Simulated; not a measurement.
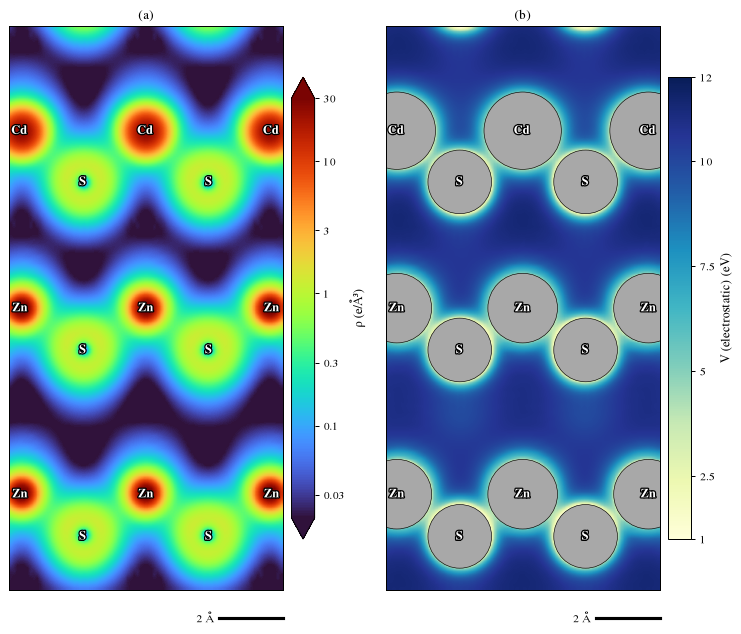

*Zn₂CdS₃. (a) valence pseudo-density; (b) electrostatic potential (local pseudopotential plus Hartree) felt by an electron on the (010) plane of the conventional cell. Grey discs cover the atomic cores in the potential map.*

Space group I-4m2; a structure generated by program, which may or may not match a known phase.

Level of theory: DFT PBE, scalar-relativistic, plane waves, PAW.

Core electrons are frozen (PAW), and the valence fields are smoothed inside the atomic spheres.

What does the map show?

Answer. The section cuts through Zn, Cd and S sites.
Zn–S (2.37 Å): ρ at the midpoint is about 0.48 e/Å³.
Cd–S (2.54 Å): ρ at the midpoint is about 0.41 e/Å³.
Between the atoms the lowest density in this plane is 0.009 e/Å³.
Outside the cores the potential energy rises away from the atoms and is highest about 2.3 Å from the nearest atoms; its zero is arbitrary.

Does the calculation make it a metal, or give it a gap?

Answer. It is gapped, with a Kohn–Sham gap of 1.5 eV on the k-point mesh, an upper bound to the gap of this method.

Timing: a run of the PBE single point behind this (6 atoms in its input) took 3.5 min of wall time on one thread of Intel Xeon Platinum 8488C (Sapphire Rapids), with a peak memory of 1.2 GiB. The host was shared, so the time is rough. The program was a development build.
